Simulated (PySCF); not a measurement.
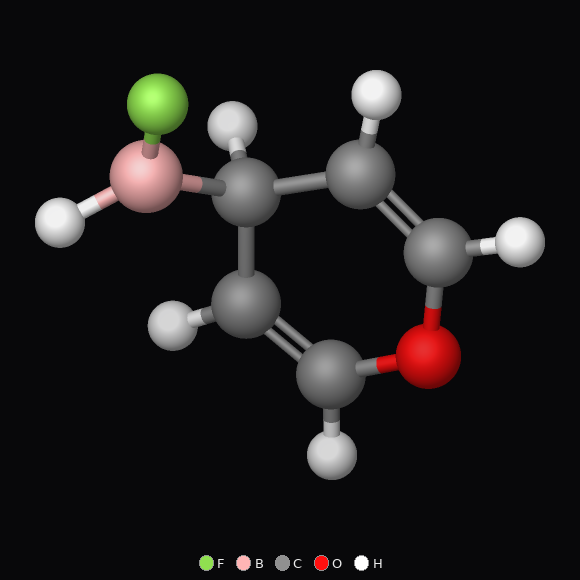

Rendered structure (ball-and-stick style). Double and triple bonds are drawn as two and three sticks.

Computed geometry: GFN2-xTB optimisation. No frequency run is at hand to confirm it as a minimum.

> Which formula does it have?

C₅H₆BFO, 14 atoms: 5 carbon, 6 hydrogen, 1 boron, 1 fluorine and 1 oxygen.

> Give a SMILES string for it.

FBC1C=COC=C1

> Name functional groups in it.

Among them: ether, alkene, B–H bond.

The parts below concern this one geometry. Atoms keep their numbers from picture to picture.

Shape

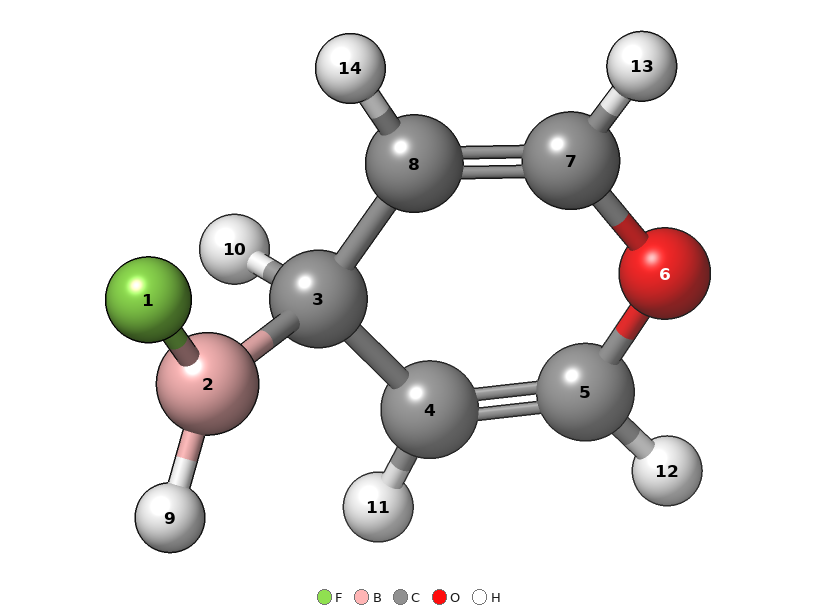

Atoms carry their numbers in the input. No frequency run is at hand to confirm it as a minimum.

> What is the geometry at C4?

C4 has 3 neighbours (C3 at 1.51, C5 at 1.32, H11 at 1.08 Å); the arrangement is trigonal planar.

> How are the neighbours of atom 3 arranged?

C3 has 4 neighbours (B2 at 1.59, C4 at 1.51, C8 at 1.51, H10 at 1.11 Å); the arrangement is tetrahedral.

> What is the geometry at C8?

C8 has 3 neighbours (C3 at 1.51, C7 at 1.32, H14 at 1.08 Å); the arrangement is trigonal planar.

> What is the geometry at C5?

C5 has 3 neighbours (C4 at 1.32, O6 at 1.37, H12 at 1.08 Å); the arrangement is trigonal planar.

> What is the dihedral angle B2–C3–C4–C5?

121° in size, that is anticlinal.

Electronic properties

No frequency run is at hand to confirm it as a minimum. Method: B3LYP/pcJ-1, gas phase (PySCF 2.14.0).

> What is the LUMO energy (Kohn–Sham orbital)?

−0.91 eV.

> What is the dipole moment?

0.98 D.

> Give the HOMO energy (Kohn–Sham orbital) at this level.

−5.88 eV.

Spin–spin coupling

No frequency run is at hand to confirm it as a minimum. Properties computed with B3LYP/pcJ-1 indirect spin-spin coupling, non-relativistic, gas phase (PySCF 2.14.0). Isotopes: 11B, 13C, 19F, 1H, 17O.

Give the spin–spin coupling constants of these pairs, with the number of bonds between them: B2/C3, B2/H9, F1/H9, F1/C3, B2/C8, B2/H10, F1/C8, F1/H10, B2/H11.

| pair | bonds apart | J (Hz) |
| --- | --- | --- |
| B2, C3 | 1 | 62.1 |
| B2, H9 | 1 | 160.8 |
| F1, H9 | 2 | 65.9 |
| F1, C3 | 2 | 10.9 |
| B2, C8 | 2 | −3.7 |
| B2, H10 | 2 | −9.0 |
| F1, C8 | 3 | 4.9 |
| F1, H10 | 3 | 2.9 |
| B2, H11 | 3 | 2.5 |

Density functionals are unreliable for couplings to fluorine, so those rows may be far off.

Quadrupole coupling

No frequency run is at hand to confirm it as a minimum. Electric field gradients from the ground-state density, B3LYP/pcJ-1 (PySCF 2.14.0), non-relativistic apart from any core potentials.

Give the largest field-gradient component, the quadrupole coupling constant and the asymmetry for 11B at B2 (Q = 40.59 mb), 17O at O6 (Q = −25.6 mb), 2H at H9 (Q = 2.86 mb), 2H at H10 (Q = 2.86 mb), 2H at H11 (Q = 2.86 mb), 2H at H12 (Q = 2.86 mb).

| atom | V_zz (a.u.) | e²qQ/h (MHz) | η |
| --- | --- | --- | --- |
| B2 | 0.476 | 4.54 | 0.57 |
| O6 | 1.721 | −10.35 | 0.58 |
| H9 | 0.225 | 0.151 | 0.05 |
| H10 | 0.272 | 0.183 | 0.04 |
| H11 | 0.324 | 0.218 | 0.10 |
| H12 | 0.313 | 0.210 | 0.11 |

The geometry is semi-empirical. Around B such bond lengths and angles can be off by a tenth of an ångström or more and by several degrees, and values that hang on the shape move with them.

Cost: the B3LYP/pcJ-1 indirect spin-spin coupling run behind this (14 atoms in its input) needed 2 min of wall time on one thread of Intel Xeon at 2.7 GHz, with a peak memory of 1.1 GiB. The host was shared, so the time is rough.
